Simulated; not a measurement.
Geometry relaxation of Si4O4 (charge +1)

Si4O4, charge +1, multiplicity 2, computed with UKS PBE-D4/def2-SVP.

Figures and captions count atoms from 1; the log counts them from 0 in places.

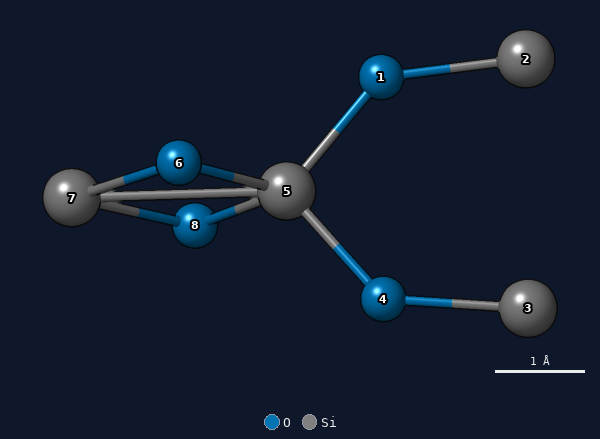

Figure 1. The starting structure (ball-and-stick view, seen at a tilt; atoms are numbered from 1 in the order of the input). Bond lengths as drawn: O–Si 1.65 to 1.78 Å and Si–Si 2.44 Å.

Input:
```yaml
crystal:
  periodic: [false, false, false]
  atoms:
    - { symbol: O, position_ang: [-0.44796666, 1.37167317, -0.06120084] }
    - { symbol: Si, position_ang: [-2.05189977, 1.71931542, -0.22303861] }
    - { symbol: Si, position_ang: [-2.38645687, -1.21362587, -0.21905234] }
    - { symbol: O, position_ang: [-0.74538625, -1.23569837, -0.05766329] }
    - { symbol: Si, position_ang: [0.47564853, -0.05418707, 0.04742649] }
    - { symbol: O, position_ang: [1.71289163, -0.19681069, -1.04785908] }
    - { symbol: Si, position_ang: [2.88449342, -0.32865603, 0.28725674] }
    - { symbol: O, position_ang: [1.47606597, -0.16654056, 1.36550093] }
magnetization:
  spin_polarized: true
  initial_magnetization: 1
total_charge: 1
basis:
  gaussian: { orbitals: def2-SVP }
hamiltonian:
  xc: pbe
  dispersion: d4
relax:
  f_tol: 0.002
  max_steps: 150
```

Hardware: 4 threads of Arm Neoverse V2, 24 GiB of memory available, shared host.

Launched with:
```bash
dft run input.yaml --threads 4 --pin off --max-ram 10240MiB --backend cpu --events-out ev --progress --plain --runs-dir out
```

What the program printed:
```
The last accepted step is kept in [file] (removed where the run ends without a failure and the disk answers)
Engine: dft, aarch64-unknown-linux-gnu
Functional definition: PBE
  parameter kappa = 0.804
  parameter beta = 0.06672455060314922
  exchange = pbe_x(kappa = kappa, mu = beta*pi^2/3)
  correlation = pbe_c(beta = beta)
1356 factors; their error is unknown
mean field evaluation 1: about -39619.4558 eV, gradient 9.8e1 eV
mean field evaluation 2: about -39134.3718 eV, gradient 2.7e2 eV
mean field evaluation 4: about -39423.8189 eV, gradient 1.3e2 eV
mean field evaluation 8: about -39656.1052 eV, gradient 2.1e0 eV
mean field evaluation 16: about -39656.0148 eV, gradient 6.6e-3 eV
mean field evaluation 32: about -39653.1115 eV, gradient 6.8e0 eV
mean field -39656.01482902 eV, -1457.3316651540 hartree, gradient 3.2e-5 eV, S^2 0.756653; 1 other end points of the search recorded, 0 dependent functions left out
the calculation of the forces begins
reference -39656.01487053 eV, -1457.3316666798 hartree; 44, 43 occupied and 84, 85 virtual orbitals, 1356 factors
relax step   1: F+E_penalty+E_count = -39656.43044587 eV  Δ(F+E_penalty+E_count) = +0.000e0 eV  max|allowed force component| = 2.530e-2 eV/Å  Δτ_max = 0.0000 Å  (81 SCF iters, accepted)
these checks for a lower state are left out or cut short: starts, cluster_reference, orbital_swaps, neighbouring_geometries, increment
1356 factors; their error is unknown
mean field -39656.01486510 eV, -1457.3316664801 hartree, gradient 3.7e-5 eV, S^2 0.756657; 0 other end points of the search recorded, 0 dependent functions left out
the calculation of the forces begins
reference -39656.01490662 eV, -1457.3316680059 hartree; 44, 43 occupied and 84, 85 virtual orbitals, 1356 factors
relax step   2: F+E_penalty+E_count = -39656.43046431 eV  Δ(F+E_penalty+E_count) = -1.844e-5 eV  max|allowed force component| = 1.290e-2 eV/Å  Δτ_max = 0.0008 Å  (29 SCF iters, accepted)
these checks for a lower state are left out or cut short: starts, cluster_reference, orbital_swaps, neighbouring_geometries, increment
1356 factors; their error is unknown
mean field -39656.01491401 eV, -1457.3316682775 hartree, gradient 2.6e-5 eV, S^2 0.756654; 0 other end points of the search recorded, 0 dependent functions left out
the calculation of the forces begins
reference -39656.01495553 eV, -1457.3316698034 hartree; 44, 43 occupied and 84, 85 virtual orbitals, 1356 factors
relax step   3: F+E_penalty+E_count = -39656.43047322 eV  Δ(F+E_penalty+E_count) = -8.903e-6 eV  max|allowed force component| = 5.334e-3 eV/Å  Δτ_max = 0.0004 Å  (27 SCF iters, accepted)
these checks for a lower state are left out or cut short: starts, cluster_reference, orbital_swaps, neighbouring_geometries, increment
1356 factors; their error is unknown
mean field -39656.01491105 eV, -1457.3316681686 hartree, gradient 2.1e-5 eV, S^2 0.756656; 0 other end points of the search recorded, 0 dependent functions left out
the calculation of the forces begins
reference -39656.01495257 eV, -1457.3316696945 hartree; 44, 43 occupied and 84, 85 virtual orbitals, 1356 factors
relax step   4: F+E_penalty+E_count = -39656.43047381 eV  Δ(F+E_penalty+E_count) = -5.911e-7 eV  max|allowed force component| = 1.531e-3 eV/Å  Δτ_max = 0.0003 Å  (26 SCF iters, accepted)
1356 factors; their error is unknown
mean field evaluation 64: about -39656.1423 eV, gradient 2.4e-1 eV
```

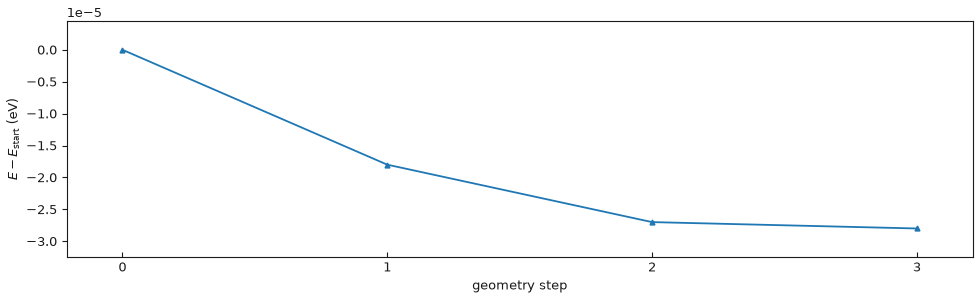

Figure 2. Progress of the relaxation, step by step (the first geometry is step 0 here and step 1 in the log). The atoms keep their places after the best rigid fit (all moves are under 0.005 Å). The energy falls by next to nothing (0.0 eV) in 3 geometry steps. The largest force component goes from 0.025 to 0.0015 eV/Å.

```
mean field -39656.01491105 eV, -1457.3316681686 hartree, gradient 2.1e-5 eV, S^2 0.756656; 2 other end points of the search recorded, 0 dependent functions left out
the calculation of the forces begins
reference -39656.01495257 eV, -1457.3316696945 hartree; 44, 43 occupied and 84, 85 virtual orbitals, 1356 factors
Total energy: -39656.43051533 eV, -1457.3469413443 hartree
Atom 0 at    -0.448406     1.371829    -0.061226 Å, force     0.000434    -0.000108     0.000048 eV/Å
Atom 1 at    -2.052473     1.718537    -0.223073 Å, force    -0.000257     0.000115    -0.000023 eV/Å
Atom 2 at    -2.386846    -1.212738    -0.219099 Å, force    -0.000278    -0.000053    -0.000022 eV/Å
Atom 3 at    -0.745857    -1.235757    -0.057690 Å, force     0.000447     0.000013     0.000040 eV/Å
Atom 4 at     0.476052    -0.054238     0.047427 Å, force    -0.001531     0.000158    -0.000186 eV/Å
Atom 5 at     1.713755    -0.196910    -1.047766 Å, force     0.000293    -0.000033     0.000387 eV/Å
Atom 6 at     2.884295    -0.328633     0.287252 Å, force     0.000505    -0.000056     0.000072 eV/Å
Atom 7 at     1.476871    -0.166621     1.365544 Å, force     0.000389    -0.000037    -0.000316 eV/Å
Dipole moment:    -1.239305     0.141202    -0.123444 e Å
```

Trajectory as extended XYZ (Å, eV, eV/Å), 4 frames, from step=1 to step=4:
```
8
Properties=species:S:1:pos:R:3:forces:R:3 step=1 energy=-39656.43045
O    -0.4480    1.3717   -0.0612   -0.0121   0.0119  -0.0011
Si   -2.0519    1.7193   -0.2230    0.0014  -0.0021   0.0001
Si   -2.3865   -1.2136   -0.2191    0.0019   0.0018   0.0001
O    -0.7454   -1.2357   -0.0577   -0.0146  -0.0089  -0.0011
Si    0.4756   -0.0542    0.0474    0.0148  -0.0017   0.0011
O     1.7129   -0.1968   -1.0479    0.0172  -0.0019   0.0021
Si    2.8845   -0.3287    0.2873   -0.0253   0.0029  -0.0027
O     1.4761   -0.1665    1.3655    0.0167  -0.0018   0.0014
8
Properties=species:S:1:pos:R:3:forces:R:3 step=2 energy=-39656.43046
O    -0.4482    1.3716   -0.0612   -0.0068   0.0086  -0.0006
Si   -2.0522    1.7186   -0.2231    0.0010  -0.0001   0.0001
Si   -2.3866   -1.2128   -0.2191    0.0010  -0.0001   0.0001
O    -0.7456   -1.2356   -0.0577   -0.0086  -0.0068  -0.0006
Si    0.4759   -0.0542    0.0474    0.0058  -0.0007   0.0004
O     1.7133   -0.1969   -1.0479    0.0100  -0.0011   0.0041
Si    2.8844   -0.3287    0.2873   -0.0129   0.0015  -0.0013
O     1.4764   -0.1666    1.3656    0.0103  -0.0012  -0.0020
8
Properties=species:S:1:pos:R:3:forces:R:3 step=3 energy=-39656.43047
O    -0.4484    1.3719   -0.0612    0.0011  -0.0023   0.0002
Si   -2.0524    1.7188   -0.2231   -0.0001  -0.0007   0.0000
Si   -2.3868   -1.2130   -0.2191    0.0000   0.0007   0.0000
O    -0.7458   -1.2359   -0.0577    0.0016   0.0020   0.0001
Si    0.4761   -0.0542    0.0474   -0.0053   0.0006  -0.0006
O     1.7137   -0.1969   -1.0478    0.0010  -0.0001   0.0010
Si    2.8843   -0.3286    0.2872    0.0005  -0.0001   0.0001
O     1.4768   -0.1666    1.3656    0.0012  -0.0001  -0.0008
8
Properties=species:S:1:pos:R:3:forces:R:3 step=4 energy=-39656.43047
O    -0.4484    1.3718   -0.0612    0.0004  -0.0001   0.0000
Si   -2.0525    1.7185   -0.2231   -0.0003   0.0001   0.0000
Si   -2.3868   -1.2127   -0.2191   -0.0003  -0.0001   0.0000
O    -0.7459   -1.2358   -0.0577    0.0004   0.0000   0.0000
Si    0.4761   -0.0542    0.0474   -0.0015   0.0002  -0.0002
O     1.7138   -0.1969   -1.0478    0.0003   0.0000   0.0004
Si    2.8843   -0.3286    0.2873    0.0005  -0.0001   0.0001
O     1.4769   -0.1666    1.3655    0.0004   0.0000  -0.0003
```

Summary:

| quantity | value |
| --- | --- |
| outcome | converged |
| total energy | −39656.4305 eV |
| mean-field energy | −39656.0150 eV |
| ⟨S²⟩ | 0.757 |
| SCF solution under orbital rotations | stable |
| largest force (length of the vector) at the end | 0.002 eV/Å |
| wall time | 18 s (CPU time 67 s) |
| peak memory | 0.36 GiB |
